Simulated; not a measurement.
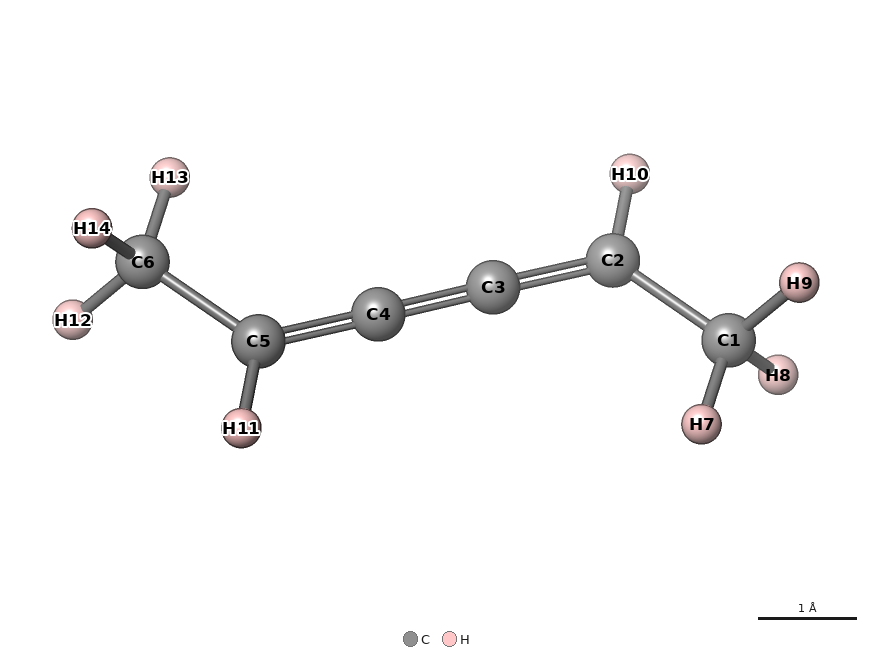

Orthographic view. Depth is shown by fading: the farther an atom, the more it takes the colour of the background. Computed geometry: PBE0-D4/def2-TZVP optimisation.

Write a MOL file (V2000) with the atoms in numerical order, bonds sorted by atom number with the orders drawn, and coordinates in the frame of the picture: x right, y up, z towards the viewer, origin at the mean position.

```
C6H8
                    3D

 14 13  0  0  0  0  0  0  0  0999 V2000
    3.0200   -0.4100   -0.1700 C   0  0  0  0  0  0  0  0  0  0  0  0
    1.8300    0.4200   -0.5300 C   0  0  0  0  0  0  0  0  0  0  0  0
    0.5900    0.1400   -0.1700 C   0  0  0  0  0  0  0  0  0  0  0  0
   -0.5900   -0.1400    0.1800 C   0  0  0  0  0  0  0  0  0  0  0  0
   -1.8300   -0.4200    0.5300 C   0  0  0  0  0  0  0  0  0  0  0  0
   -3.0200    0.4000    0.1700 C   0  0  0  0  0  0  0  0  0  0  0  0
    2.7400   -1.2700    0.4300 H   0  0  0  0  0  0  0  0  0  0  0  0
    3.5300   -0.7600   -1.0700 H   0  0  0  0  0  0  0  0  0  0  0  0
    3.7500    0.1900    0.3900 H   0  0  0  0  0  0  0  0  0  0  0  0
    2.0000    1.3100   -1.1300 H   0  0  0  0  0  0  0  0  0  0  0  0
   -2.0000   -1.3100    1.1300 H   0  0  0  0  0  0  0  0  0  0  0  0
   -3.7400   -0.1900   -0.4000 H   0  0  0  0  0  0  0  0  0  0  0  0
   -2.7400    1.2700   -0.4300 H   0  0  0  0  0  0  0  0  0  0  0  0
   -3.5400    0.7500    1.0700 H   0  0  0  0  0  0  0  0  0  0  0  0
  1  2  1  0
  1  7  1  0
  1  8  1  0
  1  9  1  0
  2  3  2  0
  2 10  1  0
  3  4  2  0
  4  5  2  0
  5  6  1  0
  5 11  1  0
  6 12  1  0
  6 13  1  0
  6 14  1  0
M  END
```

The PBE0-D4/def2-TZVP relaxation behind this (14 atoms in its input) took 27 s of wall time on 4 threads of Arm Neoverse V1. Command: `dft run in.yaml --threads 4 --pin off --events-out ev --progress --plain --max-ram 10444MiB`. The host was shared, so the time is rough. The program was a development build.
